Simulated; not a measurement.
**A single-molecule junction: (CH2)4 chain with amine ends, between Au (111) faces with adatoms**

Wanted: the relaxed junction, T(E), conductance and thermopower.

Method: DFT PBE, plane waves, PAW; relaxation of a junction, electrodes held but for their tips, in the first sound run; inputs show where later runs differ.

## 1. Starting point

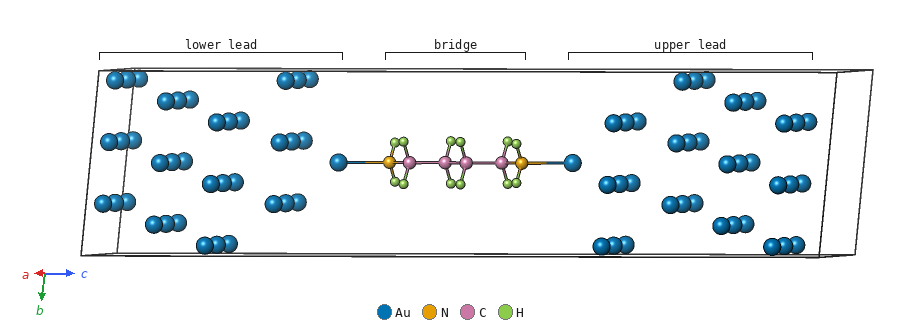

Start, viewed from the side, with the c axis across the page; gold blue, nitrogen orange, carbon pink, hydrogen green.

The cell holds 92 atoms: 74 Au, 2 N, 4 C and 12 H. Cell: a = 8.825 Å, b = 8.825 Å, c = 31.168 Å, α = 90.0°, β = 90.0°, γ = 60.0°. Electrodes: Au (111) 3x3 face with an adatom; the apex atoms were set 9.888 Å apart; the free molecule is NCCCCN. Regions: lower lead, 37 atoms (37 Au); bridge, 18 atoms (2 N, 4 C and 12 H); upper lead, 37 atoms (37 Au). The structure is stacked along c, and the current runs across the ab planes.

## 2. Relaxing the junction

The bridge and the electrodes' tips relax, while 72 atoms stay at the lead's spacing, so that the ends still repeat as a lead.

Input file input.yaml:

```yaml
crystal:
  lattice:
    - [8.8246926292, 0.0, 0.0]
    - [4.4123463146, 7.6424079975, 0.0]
    - [0.0, 0.0, 31.1681523076]
  atoms:
    - { symbol: Au, position: [0.722222222, 0.722222222, 0.0] }
    - { symbol: Au, position: [0.722222222, 0.055555556, 0.0] }
    - { symbol: Au, position: [0.722222222, 0.388888889, 0.0] }
    - { symbol: Au, position: [0.055555556, 0.722222222, 0.0] }
    - { symbol: Au, position: [0.055555556, 0.055555556, 0.0] }
    - { symbol: Au, position: [0.055555556, 0.388888889, 0.0] }
    - { symbol: Au, position: [0.388888889, 0.722222222, 0.0] }
    - { symbol: Au, position: [0.388888889, 0.055555556, 0.0] }
    - { symbol: Au, position: [0.388888889, 0.388888889, 0.0] }
    - { symbol: Au, position: [0.833333333, 0.833333333, 0.077058694] }
    - { symbol: Au, position: [0.833333333, 0.166666667, 0.077058694] }
    - { symbol: Au, position: [0.833333333, 0.5, 0.077058694] }
    - { symbol: Au, position: [0.166666667, 0.833333333, 0.077058694] }
    - { symbol: Au, position: [0.166666667, 0.166666667, 0.077058694] }
    - { symbol: Au, position: [0.166666667, 0.5, 0.077058694] }
    - { symbol: Au, position: [0.5, 0.833333333, 0.077058694] }
    - { symbol: Au, position: [0.5, 0.166666667, 0.077058694] }
    - { symbol: Au, position: [0.5, 0.5, 0.077058694] }
    - { symbol: Au, position: [0.944444444, 0.944444444, 0.154117389] }
    - { symbol: Au, position: [0.944444444, 0.277777778, 0.154117389] }
    - { symbol: Au, position: [0.944444444, 0.611111111, 0.154117389] }
    - { symbol: Au, position: [0.277777778, 0.944444444, 0.154117389] }
    - { symbol: Au, position: [0.277777778, 0.277777778, 0.154117389] }
    - { symbol: Au, position: [0.277777778, 0.611111111, 0.154117389] }
    - { symbol: Au, position: [0.611111111, 0.944444444, 0.154117389] }
    - { symbol: Au, position: [0.611111111, 0.277777778, 0.154117389] }
    - { symbol: Au, position: [0.611111111, 0.611111111, 0.154117389] }
    - { symbol: Au, position: [0.055555556, 0.055555556, 0.231176083] }
    - { symbol: Au, position: [0.055555556, 0.388888889, 0.231176083] }
    - { symbol: Au, position: [0.055555556, 0.722222222, 0.231176083] }
[... 7 lines left out ...]
    - { symbol: "N", position: [0.38860867, 0.500001719, 0.366521768] }
    - { symbol: C, position: [0.50666703, 0.500002803, 0.399250463] }
    - { symbol: C, position: [0.438117884, 0.500003872, 0.444269902] }
    - { symbol: C, position: [0.561878443, 0.500003593, 0.478671432] }
    - { symbol: C, position: [0.493329801, 0.500003723, 0.523690872] }
    - { symbol: "N", position: [0.611389493, 0.500002185, 0.556419554] }
    - { symbol: H, position: [0.267181131, 0.606480544, 0.370465915] }
    - { symbol: H, position: [0.373660132, 0.393523035, 0.37046631] }
    - { symbol: H, position: [0.636213715, 0.384550424, 0.394756403] }
    - { symbol: H, position: [0.520761148, 0.61545512, 0.394756057] }
    - { symbol: H, position: [0.423479749, 0.384495012, 0.448421576] }
    - { symbol: H, position: [0.30797134, 0.615513625, 0.448421383] }
    - { symbol: H, position: [0.576516272, 0.615512683, 0.474519857] }
    - { symbol: H, position: [0.692025074, 0.384494064, 0.474519846] }
    - { symbol: H, position: [0.479234467, 0.384552002, 0.528185022] }
    - { symbol: H, position: [0.363783713, 0.615456661, 0.528185183] }
    - { symbol: H, position: [0.732816739, 0.39352334, 0.552475011] }
    - { symbol: H, position: [0.626338263, 0.606481014, 0.552475479] }
[... 29 lines left out ...]
    - { symbol: Au, position: [0.611111111, 0.944444444, 0.922941306] }
    - { symbol: Au, position: [0.611111111, 0.277777778, 0.922941306] }
    - { symbol: Au, position: [0.944444444, 0.611111111, 0.922941306] }
    - { symbol: Au, position: [0.944444444, 0.944444444, 0.922941306] }
    - { symbol: Au, position: [0.944444444, 0.277777778, 0.922941306] }
    - { symbol: Au, position: [0.277777778, 0.611111111, 0.922941306] }
    - { symbol: Au, position: [0.277777778, 0.944444444, 0.922941306] }
    - { symbol: Au, position: [0.277777778, 0.277777778, 0.922941306] }
kpoints:
  mp_grid: { grid: [2, 2, 1] }
scf:
  occupations: { method: fermi_dirac, width: 0.1 }
hamiltonian:
  xc: pbe
relax:
  constraints:
    - { sites: [0, 1, 2, 3, 4, 5, 6, 7, 8, 9, 10, 11, 12, 13, 14, 15, 16, 17, 18, 19, 20, 21, 22, 23, 24, 25, 26, 27, 28, 29, 30, 31, 32, 33, 34, 35, 56, 57, 58, 59, 60, 61, 62, 63, 64, 65, 66, 67, 68, 69, 70, 71, 72, 73, 74, 75, 76, 77, 78, 79, 80, 81, 82, 83, 84, 85, 86, 87, 88, 89, 90, 91] }
  f_tol: 0.05
  max_steps: 35
```

Run with:

```
$ dft run input.yaml --threads 16 --pin off --max-ram 61440MiB --backend cuda --events-out ev --progress --plain --runs-dir out
```

Numbers of over 12 decimals in the logs are rounded to 6 here.

Log:

```text
Warning: the atoms were moved onto the symmetric positions of the space group found under crystal.symmetry.tolerance 1.0e-5 (fractional; no operation is sought that the atoms, as they stand in a round, miss by more than twice it, and no atom is moved by as much as it), and the run uses the moved positions. Before a round's move an operation carried an atom to 4.98e-5 Å from where it should land, the largest such dist [...]
[...]
SCF 1 converged in 7 iterations: F = -975006.978694 eV  dr2 = 1.33e-5
[...]
relax step   2: F+E_penalty+E_count = -975007.08791876 eV  Δ(F+E_penalty+E_count) = -1.092e-1 eV  max|allowed force component| = 9.470e-1 eV/Å  Δτ_max = 0.1917 Å  (6 SCF iters, dr2 threshold 4.77e-5 eV, accepted)
[...]
SCF 4 converged in 7 iterations: F = -975007.170762 eV  dr2 = 3.94e-8
[...]
relax step   5: F+E_penalty+E_count = -975007.18065017 eV  Δ(F+E_penalty+E_count) = -6.758e-3 eV  max|allowed force component| = 4.233e-2 eV/Å  Δτ_max = 0.0240 Å  (7 SCF iters, accepted)
[...]
SCF 7 converged in 6 iterations: F = -975007.186269 eV  dr2 = 6.54e-8
[...]
relax step   8: F+E_penalty+E_count = -975007.18817049 eV  Δ(F+E_penalty+E_count) = -1.901e-3 eV  max|allowed force component| = 8.482e-2 eV/Å  Δτ_max = 0.1304 Å  (7 SCF iters, accepted)
[...]
relax step  11: F+E_penalty+E_count = -975007.19267805 eV  Δ(F+E_penalty+E_count) = -1.150e-3 eV  max|allowed force component| = 5.410e-2 eV/Å  Δτ_max = 0.0368 Å  (6 SCF iters, accepted)
[...]
SCF 13 converged in 7 iterations: F = -975007.194942 eV  dr2 = 3.30e-9
[...]
relax step  14: F+E_penalty+E_count = -975007.19589701 eV  Δ(F+E_penalty+E_count) = -9.548e-4 eV  max|allowed force component| = 5.676e-2 eV/Å  Δτ_max = 0.0198 Å  (5 SCF iters, dr2 threshold 5.82e-6 eV, accepted)
[...]
SCF 16 converged in 7 iterations: F = -975007.197838 eV  dr2 = 6.65e-9
[...]
- { symbol: Au, position: [0.388889, 0.722222, 0.231176] }
    - { symbol: Au, position: [0.722222, 0.055556, 0.231176] }
    - { symbol: Au, position: [0.722222, 0.388889, 0.231176] }
    - { symbol: Au, position: [0.722222, 0.722222, 0.231176] }
    - { symbol: Au, position: [0.514920, 0.492034, 0.299621] }
    - { symbol: N, position: [0.389833, 0.540157, 0.363627] }
    - { symbol: C, position: [0.513626, 0.498676, 0.399454] }
    - { symbol: C, position: [0.432093, 0.523191, 0.443755] }
    - { symbol: C, position: [0.567907, 0.476809, 0.479186] }
    - { symbol: C, position: [0.486374, 0.501324, 0.523487] }
    - { symbol: N, position: [0.610167, 0.459843, 0.559315] }
    - { symbol: H, position: [0.292624, 0.668559, 0.364237] }
    - { symbol: H, position: [0.330333, 0.466048, 0.364870] }
    - { symbol: H, position: [0.619431, 0.362536, 0.395152] }
    - { symbol: H, position: [0.573507, 0.581374, 0.395712] }
    - { symbol: H, position: [0.371289, 0.440586, 0.446793] }
    - { symbol: H, position: [0.325779, 0.659967, 0.447638] }
    - { symbol: H, position: [0.628711, 0.559414, 0.476148] }
    - { symbol: H, position: [0.674221, 0.340033, 0.475304] }
    - { symbol: H, position: [0.426493, 0.418626, 0.527229] }
    - { symbol: H, position: [0.380569, 0.637464, 0.527790] }
    - { symbol: H, position: [0.707376, 0.331441, 0.558704] }
    - { symbol: H, position: [0.669667, 0.533952, 0.558072] }
    - { symbol: Au, position: [0.485080, 0.507966, 0.623321] }
    - { symbol: Au, position: [0.277778, 0.277777778, 0.691765] }
    - { symbol: Au, position: [0.277778, 0.611111111, 0.691765] }
    - { symbol: Au, position: [0.277777778, 0.944444444, 0.691765] }
    - { symbol: Au, position: [0.611111111, 0.277777778, 0.691765] }
    - { symbol: Au, position: [0.611111, 0.611111111, 0.691765] }
    - { symbol: Au, position: [0.611111111, 0.944444444, 0.691765] }
    - { symbol: Au, position: [0.944444, 0.277777778, 0.691765] }
    - { symbol: Au, position: [0.944444, 0.611111111, 0.691765] }
    - { symbol: Au, position: [0.944444, 0.944444444, 0.691765] }
    - { symbol: Au, position: [0.388889, 0.388889, 0.768824] }
    - { symbol: Au, position: [0.388889, 0.722222, 0.768824] }
    - { symbol: Au, position: [0.388889, 0.055556, 0.768824] }
    - { symbol: Au, position: [0.722222, 0.388889, 0.768824] }
    - { symbol: Au, position: [0.722222, 0.722222, 0.768824] }
    - { symbol: Au, position: [0.722222, 0.055556, 0.768824] }
    - { symbol: Au, position: [0.055556, 0.388889, 0.768824] }
    - { symbol: Au, position: [0.055556, 0.722222, 0.768824] }
    - { symbol: Au, position: [0.055556, 0.055556, 0.768824] }
    - { symbol: Au, position: [0.5, 0.500000, 0.845883] }
    - { symbol: Au, position: [0.500000, 0.833333333, 0.845883] }
    - { symbol: Au, position: [0.5, 0.166667, 0.845883] }
    - { symbol: Au, position: [0.833333, 0.500000, 0.845883] }
    - { symbol: Au, position: [0.833333, 0.833333333, 0.845883] }
    - { symbol: Au, position: [0.833333, 0.166667, 0.845883] }
    - { symbol: Au, position: [0.166667, 0.500000, 0.845883] }
    - { symbol: Au, position: [0.166667, 0.833333333, 0.845883] }
    - { symbol: Au, position: [0.166666667, 0.166667, 0.845883] }
    - { symbol: Au, position: [0.611111, 0.611111111, 0.922941] }
    - { symbol: Au, position: [0.611111111, 0.944444444, 0.922941] }
    - { symbol: Au, position: [0.611111111, 0.277777778, 0.922941] }
    - { symbol: Au, position: [0.944444, 0.611111111, 0.922941] }
    - { symbol: Au, position: [0.944444, 0.944444444, 0.922941] }
    - { symbol: Au, position: [0.944444, 0.277777778, 0.922941] }
    - { symbol: Au, position: [0.277778, 0.611111111, 0.922941] }
    - { symbol: Au, position: [0.277777778, 0.944444444, 0.922941] }
    - { symbol: Au, position: [0.277778, 0.277777778, 0.922941] }
```

Run time: 27 s. Hardware: 1 × NVIDIA GB200 with 16 threads of Arm Neoverse V2, shared host; peak memory 1.9 GiB; 82 s of CPU time.

Relaxation path:

| step | energy less that of the first step (eV) | largest force component (eV/Å) |
| --- | --- | --- |
| 1 | 0.0000 | 0.8739 |
| 2 | -0.1092 | 0.9470 |
| 3 | -0.1952 | 0.1488 |
| 4 | -0.1921 | 0.3535 |
| 5 | -0.2020 | 0.0423 |
| 6 | -0.2057 | 0.0586 |
| 7 | -0.2076 | 0.0133 |
| 8 | -0.2095 | 0.0848 |
| 9 | -0.2109 | 0.0502 |
| 10 | -0.2128 | 0.0606 |
| 11 | -0.2140 | 0.0541 |
| 12 | -0.2154 | 0.0551 |
| 13 | -0.2162 | 0.0763 |
| 14 | -0.2172 | 0.0568 |
| 15 | -0.2182 | 0.0334 |
| 16 | -0.2191 | 0.0493 |

Relaxation step 4 was tried and not accepted.

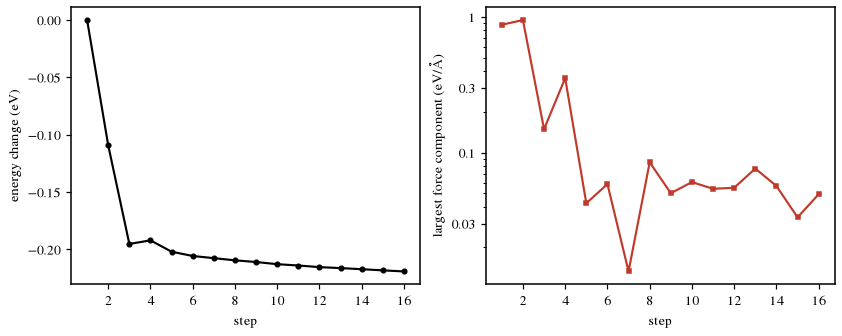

Energy and largest force along the relaxation.

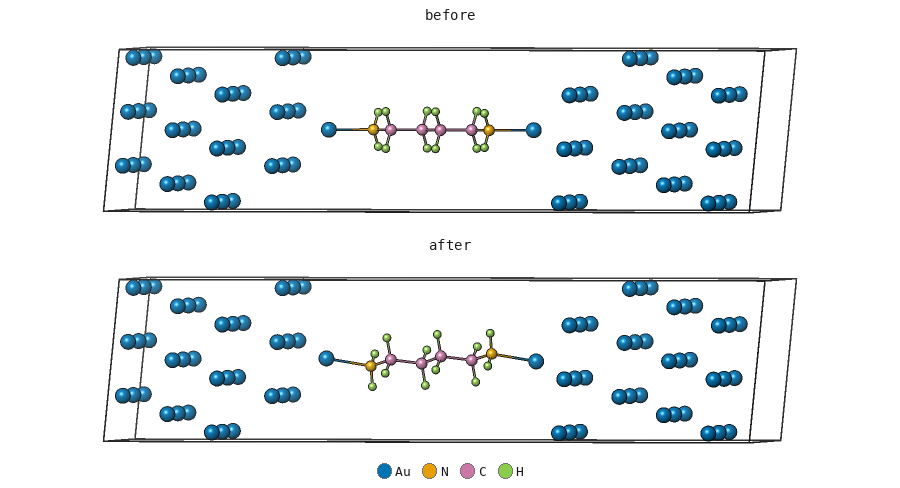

Before and after, at one scale.

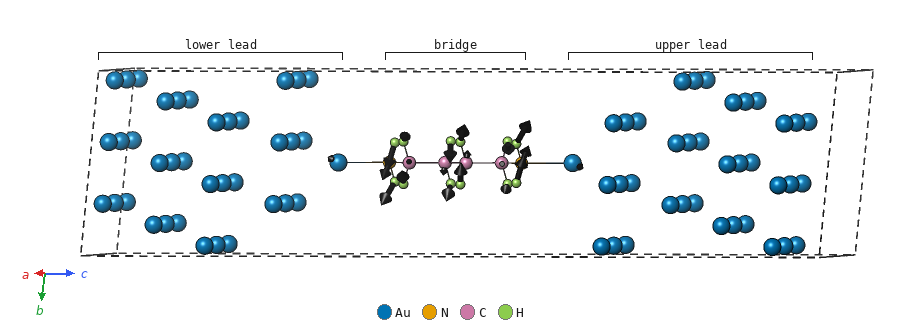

Displacements in the relaxation, exaggerated; the longest in the cell stands for 0.72 Å.

The atoms that moved most (Å):

```csv
atom,dx,dy,dz,length
H54,-0.498,-0.474,0.194,0.715
H44,0.498,0.474,-0.194,0.715
H55,0.062,-0.554,0.174,0.584
H45,-0.062,0.554,-0.174,0.584
H51,-0.353,-0.340,0.024,0.491
H49,0.353,0.340,-0.024,0.491
H50,0.213,-0.429,0.051,0.481
H48,-0.213,0.429,-0.051,0.481
```

Numbers from this step:

- energy at zero smearing: -975006.5974 eV

The largest force component on a free atom ends at 0.049 eV/Å, under the limit of 0.05. The apex atoms end 10.09 Å apart, and their nearest bridge atoms lie at 2.22 Å (Au–N) and 2.22 Å (Au–N).

(Continued in part 2 of 3.)

[Logs are printed without paths, hosts, clocks, repeated set-up lines and the standing remarks that a program may print on its own settings, such as how far it seeks lower states.]

[Hosts, paths, dates, database ids (printed as entryN), source tags and the programs' standing remarks are cut or masked in the printed files.]
